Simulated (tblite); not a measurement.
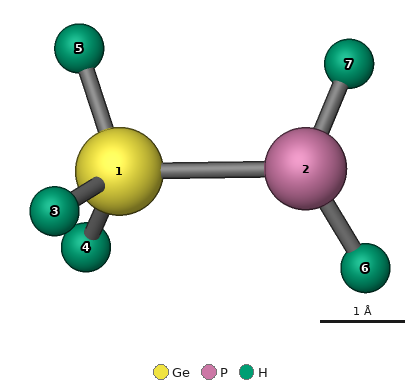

**Figure 1.** The starting structure (ball-and-stick view, seen on its broad side; atoms are numbered from 1 in the order of the input). Sticks mark near contacts. Bond lengths as drawn: Ge–H 1.55 to 1.57 Å, Ge–P 2.27 Å and H–P 1.43 to 1.44 Å.

Geometry relaxation, with input and output: GePH₅

System: GePH₅, SMILES [PH2][GeH3].
Method: GFN2-xTB geometry optimisation, gas phase (tblite 0.8.0).

### Input file
```
{"job": {"kind": "relax", "xc": "GFN2-xTB", "basis": "xTB"}, "charge": 0, "multiplicity": 1}
Ge    -0.889910    -0.084490    -0.011840
P      1.342590     0.047925     0.352987
H     -1.590893    -0.669373     1.262621
H     -1.284071    -0.949167    -1.239196
H     -1.458692     1.367982    -0.212826
H      2.106687    -1.076222    -0.109103
H      1.778104     1.350837    -0.052895
```

The first line tells a small driver script what to run in tblite; the rest is the geometry in Å.

Run on 1 CPU thread, shared host.

Launch command:
```bash
OMP_NUM_THREADS=1 python <driver script> task.json out
```

### The program's output
```
step      E/eV     max force
  0    -189.10757    1.987
  1    -189.24739    1.894
  2    -189.75891    1.044
  3    -189.88647    1.722
  4    -189.94262    1.115
  5    -189.99149    0.239
  6    -189.99661    0.241
  7    -190.00142    0.243
  8    -190.00842    0.270
  9    -190.01883    0.435
 10    -190.03023    0.472
 11    -190.03926    0.295
 12    -190.04294    0.165
 13    -190.04452    0.135
 14    -190.04677    0.198
 15    -190.04926    0.220
 16    -190.05126    0.136
 17    -190.05234    0.093
 18    -190.05294    0.091
 19    -190.05338    0.085
 20    -190.05375    0.057
 21    -190.05396    0.046
 22    -190.05410    0.048
 23    -190.05427    0.047
 24    -190.05449    0.052
 25    -190.05466    0.036
 26    -190.05474    0.024
 27    -190.05479    0.024
 28    -190.05489    0.040
 29    -190.05509    0.063
 30    -190.05545    0.075
 31    -190.05591    0.083
 32    -190.05629    0.067
 33    -190.05658    0.056
 34    -190.05699    0.107
 35    -190.05789    0.177
 36    -190.05977    0.264
 37    -190.06207    0.273
 38    -190.06470    0.162
 39    -190.06531    0.269
 40    -190.06716    0.098
 41    -190.06767    0.066
 42    -190.06894    0.124
 43    -190.06976    0.091
 44    -190.07134    0.069
 45    -190.07199    0.042
 46    -190.07181    0.105
 47    -190.07228    0.029
 48    -190.07235    0.026
 49    -190.07247    0.022
 50    -190.07257    0.022
 51    -190.07299    0.028
 52    -190.07320    0.037
 53    -190.07335    0.033
 54    -190.07341    0.018
 55    -190.07343    0.011
 56    -190.07344    0.008
 57    -190.07345    0.011
 58    -190.07346    0.011
 59    -190.07347    0.008
 60    -190.07348    0.005
```

### Trajectory as extended XYZ (Å, eV, eV/Å), 31 frames, from step=0 to step=60
```
7
Properties=species:S:1:pos:R:3:forces:R:3 step=0 energy=-189.10757
Ge   -0.8899   -0.0845   -0.0118   -0.3210   0.1570  -0.4610
P     1.3426    0.0479    0.3530    0.4560   0.1240   1.9300
H    -1.5909   -0.6694    1.2626    0.4270   0.2500  -0.6620
H    -1.2841   -0.9492   -1.2392   -0.0780   0.2810   0.4190
H    -1.4587    1.3680   -0.2128    0.2700  -0.7490   0.0930
H     2.1067   -1.0762   -0.1091   -0.6020   1.2130  -0.6530
H     1.7781    1.3508   -0.0529   -0.1530  -1.2750  -0.6680
7
Properties=species:S:1:pos:R:3:forces:R:3 step=2 energy=-189.75891
Ge   -0.9021   -0.0730   -0.0444    0.9460  -0.1870   0.4020
P     1.3699    0.0558    0.5290   -0.1940  -0.0470   0.8360
H    -1.5544   -0.6472    1.2035    0.0790   0.0890  -0.3280
H    -1.2921   -0.9259   -1.2062   -0.1110  -0.0070  -0.1060
H    -1.4377    1.3063   -0.2063   -0.1040   0.0940  -0.0890
H     2.0542   -0.9705   -0.1700   -0.4910   0.7460  -0.3200
H     1.7660    1.2420   -0.1158   -0.1250  -0.6870  -0.3950
7
Properties=species:S:1:pos:R:3:forces:R:3 step=4 energy=-189.94262
Ge   -0.8693   -0.0751   -0.0452    1.0310  -0.1280   0.4040
P     1.3806    0.0593    0.6391   -0.1090  -0.0120  -0.3490
H    -1.5346   -0.6340    1.1633   -0.1870  -0.1050   0.0780
H    -1.3001   -0.9149   -1.1942    0.0100  -0.0620  -0.1880
H    -1.4317    1.2811   -0.2068   -0.1330   0.2950  -0.1190
H     2.0059   -0.8862   -0.2084   -0.4290   0.3490   0.1230
H     1.7531    1.1573   -0.1581   -0.1830  -0.3370   0.0510
7
Properties=species:S:1:pos:R:3:forces:R:3 step=6 energy=-189.99661
Ge   -0.8160   -0.0805   -0.0288    0.0100   0.0750  -0.0070
P     1.3813    0.0609    0.6506    0.0300   0.0360   0.0570
H    -1.5390   -0.6365    1.1575   -0.0840  -0.0790   0.0480
H    -1.2992   -0.9136   -1.1982    0.2060   0.0990   0.0740
H    -1.4345    1.2867   -0.2124    0.1260  -0.1080  -0.0330
H     1.9714   -0.8492   -0.2126   -0.1880  -0.0980  -0.0680
H     1.7398    1.1198   -0.1664   -0.1010   0.0750  -0.0710
7
Properties=species:S:1:pos:R:3:forces:R:3 step=8 energy=-190.00842
Ge   -0.7974   -0.0763   -0.0231   -0.1930  -0.0640   0.1770
P     1.3860    0.0653    0.6676    0.0910   0.0430  -0.0980
H    -1.5463   -0.6434    1.1562    0.0010  -0.0070  -0.0670
H    -1.2793   -0.9030   -1.1915    0.2200   0.0460   0.0190
H    -1.4228    1.2768   -0.2174    0.0840   0.0150  -0.0250
H     1.9387   -0.8408   -0.2231   -0.1260  -0.1580  -0.0050
H     1.7249    1.1088   -0.1788   -0.0770   0.1240  -0.0010
7
Properties=species:S:1:pos:R:3:forces:R:3 step=10 energy=-190.03023
Ge   -0.7814   -0.0716    0.0046   -0.2540  -0.2090   0.3390
P     1.3983    0.0765    0.6705    0.0890  -0.0050  -0.1040
H    -1.5675   -0.6623    1.1587    0.0830   0.0830  -0.1620
H    -1.2149   -0.8794   -1.1793    0.1620  -0.0900  -0.1000
H    -1.3925    1.2638   -0.2300   -0.0470   0.2350   0.0110
H     1.8714   -0.8593   -0.2381   -0.0210  -0.0570   0.0230
H     1.6904    1.1198   -0.1966   -0.0110   0.0430  -0.0070
7
Properties=species:S:1:pos:R:3:forces:R:3 step=12 energy=-190.04294
Ge   -0.7869   -0.0761    0.0362   -0.0560   0.0020   0.0340
P     1.4081    0.0823    0.6595   -0.0040  -0.0290   0.0210
H    -1.5802   -0.6724    1.1581   -0.0350   0.0160   0.0040
H    -1.1637   -0.8701   -1.1771    0.1120  -0.1040  -0.0560
H    -1.3757    1.2685   -0.2367   -0.0580   0.1360   0.0730
H     1.8329   -0.8825   -0.2441    0.0310   0.0580  -0.0210
H     1.6694    1.1378   -0.2061    0.0090  -0.0790  -0.0570
7
Properties=species:S:1:pos:R:3:forces:R:3 step=14 energy=-190.04677
Ge   -0.7925   -0.0769    0.0442    0.0310   0.1270  -0.1490
P     1.4099    0.0814    0.6605   -0.0490   0.0010   0.0040
H    -1.5843   -0.6723    1.1571   -0.1030  -0.0340   0.0880
H    -1.1470   -0.8764   -1.1807    0.1010  -0.0350   0.0310
H    -1.3774    1.2794   -0.2319   -0.0150  -0.0090   0.0860
H     1.8285   -0.8804   -0.2471    0.0340   0.0240  -0.0260
H     1.6666    1.1328   -0.2123    0.0010  -0.0740  -0.0340
7
Properties=species:S:1:pos:R:3:forces:R:3 step=16 energy=-190.05126
Ge   -0.7970   -0.0704    0.0485    0.0300   0.0800  -0.1060
P     1.4098    0.0807    0.6631   -0.0620   0.0100  -0.0520
H    -1.5974   -0.6745    1.1598   -0.0520   0.0020   0.0040
H    -1.1123   -0.8864   -1.1828    0.0580   0.0470   0.0920
H    -1.3796    1.2938   -0.2197   -0.0020  -0.0960   0.0600
H     1.8199   -0.8753   -0.2541    0.0250  -0.0220   0.0050
H     1.6605    1.1196   -0.2250    0.0040  -0.0200  -0.0030
7
Properties=species:S:1:pos:R:3:forces:R:3 step=18 energy=-190.05294
Ge   -0.7979   -0.0649    0.0477    0.0070  -0.0260   0.0410
P     1.4071    0.0811    0.6602   -0.0260  -0.0060  -0.0300
H    -1.6054   -0.6756    1.1604    0.0140   0.0440  -0.0790
H    -1.0933   -0.8868   -1.1788    0.0170   0.0320   0.0380
H    -1.3796    1.2946   -0.2128   -0.0350  -0.0320   0.0270
H     1.8158   -0.8772   -0.2566    0.0130  -0.0130   0.0180
H     1.6573    1.1164   -0.2304    0.0110   0.0010  -0.0140
7
Properties=species:S:1:pos:R:3:forces:R:3 step=20 energy=-190.05375
Ge   -0.7978   -0.0635    0.0491    0.0100  -0.0230   0.0510
P     1.4041    0.0811    0.6568    0.0280   0.0000   0.0120
H    -1.6084   -0.6734    1.1557    0.0040   0.0210  -0.0430
H    -1.0839   -0.8844   -1.1740   -0.0080   0.0010  -0.0200
H    -1.3820    1.2918   -0.2077   -0.0450   0.0100   0.0100
H     1.8152   -0.8795   -0.2564    0.0040  -0.0100   0.0120
H     1.6566    1.1154   -0.2337    0.0070   0.0010  -0.0220
7
Properties=species:S:1:pos:R:3:forces:R:3 step=22 energy=-190.05410
Ge   -0.7970   -0.0635    0.0514    0.0130   0.0170  -0.0120
P     1.4044    0.0811    0.6566    0.0440   0.0130   0.0150
H    -1.6098   -0.6711    1.1514   -0.0240  -0.0140   0.0120
H    -1.0804   -0.8838   -1.1731   -0.0090   0.0050  -0.0190
H    -1.3861    1.2913   -0.2042   -0.0280  -0.0040   0.0070
H     1.8156   -0.8798   -0.2557    0.0000  -0.0190   0.0110
H     1.6570    1.1133   -0.2367    0.0040   0.0010  -0.0140
7
Properties=species:S:1:pos:R:3:forces:R:3 step=24 energy=-190.05449
Ge   -0.7946   -0.0623    0.0532   -0.0010   0.0260  -0.0450
P     1.4089    0.0823    0.6576    0.0180   0.0180  -0.0030
H    -1.6133   -0.6697    1.1476   -0.0220  -0.0310   0.0340
H    -1.0781   -0.8826   -1.1740    0.0010   0.0220   0.0030
H    -1.3937    1.2905   -0.1998   -0.0020  -0.0170   0.0030
H     1.8165   -0.8820   -0.2536   -0.0020  -0.0150   0.0150
H     1.6581    1.1113   -0.2411    0.0070  -0.0030  -0.0070
7
Properties=species:S:1:pos:R:3:forces:R:3 step=26 energy=-190.05474
Ge   -0.7931   -0.0606    0.0532   -0.0110  -0.0010  -0.0030
P     1.4128    0.0841    0.6571   -0.0150   0.0100  -0.0060
H    -1.6167   -0.6705    1.1464    0.0090  -0.0200   0.0080
H    -1.0760   -0.8800   -1.1746    0.0030   0.0200  -0.0010
H    -1.3990    1.2890   -0.1970    0.0040   0.0000  -0.0020
H     1.8166   -0.8859   -0.2509   -0.0030   0.0020   0.0170
H     1.6592    1.1114   -0.2446    0.0130  -0.0100  -0.0130
7
Properties=species:S:1:pos:R:3:forces:R:3 step=28 energy=-190.05489
Ge   -0.7936   -0.0598    0.0531   -0.0070  -0.0160   0.0360
P     1.4132    0.0860    0.6562   -0.0240   0.0040   0.0040
H    -1.6175   -0.6731    1.1471    0.0270  -0.0060  -0.0160
H    -1.0748   -0.8769   -1.1750   -0.0020   0.0050  -0.0170
H    -1.4005    1.2881   -0.1963   -0.0030   0.0160  -0.0020
H     1.8161   -0.8880   -0.2481   -0.0030   0.0080   0.0140
H     1.6608    1.1112   -0.2472    0.0120  -0.0120  -0.0200
7
Properties=species:S:1:pos:R:3:forces:R:3 step=30 energy=-190.05545
Ge   -0.7958   -0.0575    0.0553    0.0070  -0.0200   0.0710
P     1.4130    0.0943    0.6547   -0.0280   0.0000   0.0180
H    -1.6179   -0.6840    1.1471    0.0540   0.0160  -0.0490
H    -1.0697   -0.8637   -1.1788   -0.0120  -0.0260  -0.0410
H    -1.4091    1.2866   -0.1917   -0.0090   0.0350   0.0110
H     1.8143   -0.8936   -0.2348   -0.0070   0.0050   0.0140
H     1.6691    1.1054   -0.2621   -0.0050  -0.0100  -0.0240
7
Properties=species:S:1:pos:R:3:forces:R:3 step=32 energy=-190.05629
Ge   -0.7983   -0.0539    0.0607    0.0140   0.0080   0.0000
P     1.4118    0.1088    0.6549   -0.0040   0.0110   0.0040
H    -1.6155   -0.7006    1.1428    0.0530   0.0130  -0.0390
H    -1.0632   -0.8435   -1.1875   -0.0110  -0.0340  -0.0230
H    -1.4271    1.2859   -0.1807    0.0080   0.0220   0.0340
H     1.8123   -0.9004   -0.2107   -0.0190  -0.0180   0.0270
H     1.6838    1.0910   -0.2897   -0.0410  -0.0030  -0.0030
7
Properties=species:S:1:pos:R:3:forces:R:3 step=34 energy=-190.05699
Ge   -0.7982   -0.0509    0.0626    0.0110   0.0310  -0.1020
P     1.4104    0.1184    0.6563    0.0170   0.0150  -0.0120
H    -1.6091   -0.7091    1.1364    0.0200  -0.0150   0.0100
H    -1.0616   -0.8341   -1.1945    0.0010  -0.0070   0.0190
H    -1.4384    1.2873   -0.1704    0.0270  -0.0010   0.0400
H     1.8106   -0.9041   -0.1935   -0.0230  -0.0350   0.0370
H     1.6902    1.0800   -0.3071   -0.0520   0.0130   0.0070
7
Properties=species:S:1:pos:R:3:forces:R:3 step=36 energy=-190.05977
Ge   -0.7968   -0.0354    0.0607   -0.0170   0.0430  -0.2600
P     1.4048    0.1618    0.6577    0.0830   0.0010  -0.1250
H    -1.5772   -0.7502    1.1120   -0.0410  -0.0560   0.0870
H    -1.0525   -0.7939   -1.2229    0.0240   0.0630   0.1020
H    -1.4779    1.2941   -0.1238    0.0630  -0.0500   0.0400
H     1.7958   -0.9293   -0.1137   -0.0370   0.0050   0.0940
H     1.7077    1.0404   -0.3802   -0.0740  -0.0060   0.0620
7
Properties=species:S:1:pos:R:3:forces:R:3 step=38 energy=-190.06470
Ge   -0.7942   -0.0203    0.0399   -0.0710  -0.0110  -0.1450
P     1.3930    0.2014    0.6501    0.0910  -0.0310  -0.0450
H    -1.5259   -0.7899    1.0899   -0.0710  -0.0320   0.0700
H    -1.0580   -0.7636   -1.2488    0.0280   0.0950   0.0680
H    -1.4962    1.3046   -0.0779    0.0440  -0.0710   0.0070
H     1.7765   -0.9524   -0.0277   -0.0090   0.0470   0.0570
H     1.7086    1.0078   -0.4358   -0.0120   0.0030  -0.0120
7
Properties=species:S:1:pos:R:3:forces:R:3 step=40 energy=-190.06716
Ge   -0.7965   -0.0159    0.0382   -0.0040  -0.0610   0.0770
P     1.3957    0.2158    0.6436    0.0150   0.0090  -0.0200
H    -1.5229   -0.8092    1.0864   -0.0060   0.0390  -0.0290
H    -1.0449   -0.7385   -1.2528   -0.0090   0.0120  -0.0520
H    -1.5050    1.2999   -0.0652    0.0020   0.0030   0.0090
H     1.7643   -0.9612    0.0018    0.0180   0.0390   0.0170
H     1.7131    0.9965   -0.4624   -0.0160  -0.0410  -0.0030
7
Properties=species:S:1:pos:R:3:forces:R:3 step=42 energy=-190.06894
Ge   -0.7945   -0.0082    0.0386   -0.0600   0.0290   0.0010
P     1.3958    0.2502    0.6366    0.0570   0.0100  -0.1070
H    -1.5033   -0.8401    1.0656   -0.0130   0.0130  -0.0020
H    -1.0383   -0.6966   -1.2749   -0.0020   0.0190  -0.0190
H    -1.5388    1.2979   -0.0271    0.0620  -0.0690   0.0130
H     1.7544   -0.9720    0.0713    0.0050   0.0800   0.0340
H     1.7285    0.9562   -0.5204   -0.0490  -0.0820   0.0790
7
Properties=species:S:1:pos:R:3:forces:R:3 step=44 energy=-190.07134
Ge   -0.7963   -0.0026    0.0363   -0.0030   0.0400  -0.0230
P     1.3943    0.2846    0.6250    0.0080   0.0200  -0.0440
H    -1.4808   -0.8700    1.0470   -0.0280  -0.0090   0.0090
H    -1.0340   -0.6530   -1.2979   -0.0060   0.0070  -0.0020
H    -1.5583    1.2914    0.0095    0.0410  -0.0370   0.0120
H     1.7427   -0.9713    0.1418    0.0270   0.0200   0.0090
H     1.7362    0.9084   -0.5719   -0.0400  -0.0410   0.0390
7
Properties=species:S:1:pos:R:3:forces:R:3 step=46 energy=-190.07181
Ge   -0.7970    0.0064    0.0273    0.0040  -0.0040   0.0190
P     1.3899    0.3271    0.6096    0.0350  -0.0500  -0.0850
H    -1.4510   -0.9049    1.0228   -0.0190   0.0010  -0.0230
H    -1.0351   -0.6022   -1.3265   -0.0100   0.0030   0.0120
H    -1.5820    1.2833    0.0585    0.0180  -0.0030  -0.0050
H     1.7350   -0.9691    0.2311    0.0050   0.0810   0.0260
H     1.7441    0.8469   -0.6330   -0.0340  -0.0280   0.0560
7
Properties=species:S:1:pos:R:3:forces:R:3 step=48 energy=-190.07235
Ge   -0.7963    0.0031    0.0298    0.0060  -0.0070   0.0040
P     1.3915    0.3138    0.6133   -0.0050   0.0020   0.0130
H    -1.4621   -0.8926    1.0297   -0.0190  -0.0100  -0.0080
H    -1.0361   -0.6176   -1.3178   -0.0070   0.0020   0.0050
H    -1.5731    1.2843    0.0441    0.0160   0.0110  -0.0010
H     1.7399   -0.9666    0.2035    0.0240  -0.0060   0.0060
H     1.7400    0.8631   -0.6129   -0.0150   0.0070  -0.0190
7
Properties=species:S:1:pos:R:3:forces:R:3 step=50 energy=-190.07257
Ge   -0.7958    0.0045    0.0288   -0.0030  -0.0130   0.0030
P     1.3912    0.3262    0.6082    0.0030  -0.0100   0.0030
H    -1.4579   -0.9029    1.0213   -0.0120  -0.0090  -0.0130
H    -1.0367   -0.6018   -1.3259   -0.0050   0.0010   0.0130
H    -1.5779    1.2818    0.0587    0.0140   0.0170  -0.0040
H     1.7414   -0.9644    0.2307    0.0160   0.0060   0.0090
H     1.7395    0.8440   -0.6320   -0.0120   0.0080  -0.0120
7
Properties=species:S:1:pos:R:3:forces:R:3 step=52 energy=-190.07320
Ge   -0.7958   -0.0001    0.0315    0.0000  -0.0030  -0.0010
P     1.3917    0.3296    0.6054   -0.0120   0.0150   0.0310
H    -1.4695   -0.9086    1.0145   -0.0050  -0.0040  -0.0010
H    -1.0393   -0.5961   -1.3265   -0.0020  -0.0050   0.0020
H    -1.5651    1.2853    0.0633    0.0060   0.0070   0.0000
H     1.7558   -0.9598    0.2435    0.0090  -0.0220  -0.0080
H     1.7260    0.8371   -0.6419    0.0050   0.0120  -0.0230
7
Properties=species:S:1:pos:R:3:forces:R:3 step=54 energy=-190.07341
Ge   -0.7963   -0.0041    0.0350    0.0040   0.0060  -0.0050
P     1.3922    0.3167    0.6116   -0.0060   0.0140   0.0090
H    -1.4825   -0.8998    1.0208   -0.0060   0.0050   0.0080
H    -1.0398   -0.6133   -1.3165   -0.0010  -0.0030  -0.0100
H    -1.5513    1.2912    0.0475    0.0060  -0.0120   0.0070
H     1.7631   -0.9617    0.2165    0.0020  -0.0090  -0.0070
H     1.7184    0.8584   -0.6251    0.0020  -0.0010  -0.0020
7
Properties=species:S:1:pos:R:3:forces:R:3 step=56 energy=-190.07344
Ge   -0.7960   -0.0042    0.0350    0.0020  -0.0080  -0.0030
P     1.3924    0.3140    0.6134   -0.0030   0.0000   0.0000
H    -1.4845   -0.8963    1.0230   -0.0030   0.0060   0.0050
H    -1.0398   -0.6178   -1.3149    0.0010   0.0010  -0.0060
H    -1.5502    1.2910    0.0444    0.0030  -0.0030   0.0050
H     1.7633   -0.9621    0.2088   -0.0010   0.0000   0.0010
H     1.7185    0.8628   -0.6200    0.0010   0.0030  -0.0020
7
Properties=species:S:1:pos:R:3:forces:R:3 step=58 energy=-190.07346
Ge   -0.7958   -0.0051    0.0348    0.0000  -0.0110  -0.0010
P     1.3923    0.3137    0.6138   -0.0010  -0.0080  -0.0010
H    -1.4866   -0.8948    1.0237    0.0010   0.0040   0.0020
H    -1.0401   -0.6187   -1.3153    0.0010   0.0020  -0.0020
H    -1.5486    1.2906    0.0445    0.0000   0.0030   0.0020
H     1.7648   -0.9616    0.2076   -0.0030   0.0040   0.0040
H     1.7176    0.8635   -0.6193    0.0020   0.0060  -0.0040
7
Properties=species:S:1:pos:R:3:forces:R:3 step=60 energy=-190.07348
Ge   -0.7959   -0.0068    0.0344   -0.0010  -0.0010   0.0010
P     1.3919    0.3126    0.6140    0.0000  -0.0050  -0.0010
H    -1.4883   -0.8930    1.0252    0.0010   0.0010  -0.0010
H    -1.0406   -0.6201   -1.3156    0.0000   0.0000   0.0000
H    -1.5461    1.2905    0.0438    0.0000   0.0010   0.0000
H     1.7660   -0.9614    0.2058   -0.0010   0.0020   0.0020
H     1.7168    0.8658   -0.6179    0.0010   0.0030  -0.0020
```

### Results in brief

- outcome: converged
- total energy: −190.0735 eV
- wall time: 0.76 s
- peak memory: 0.18 GiB

Hardware: one thread of Arm Neoverse N1. The machine was shared with other jobs.
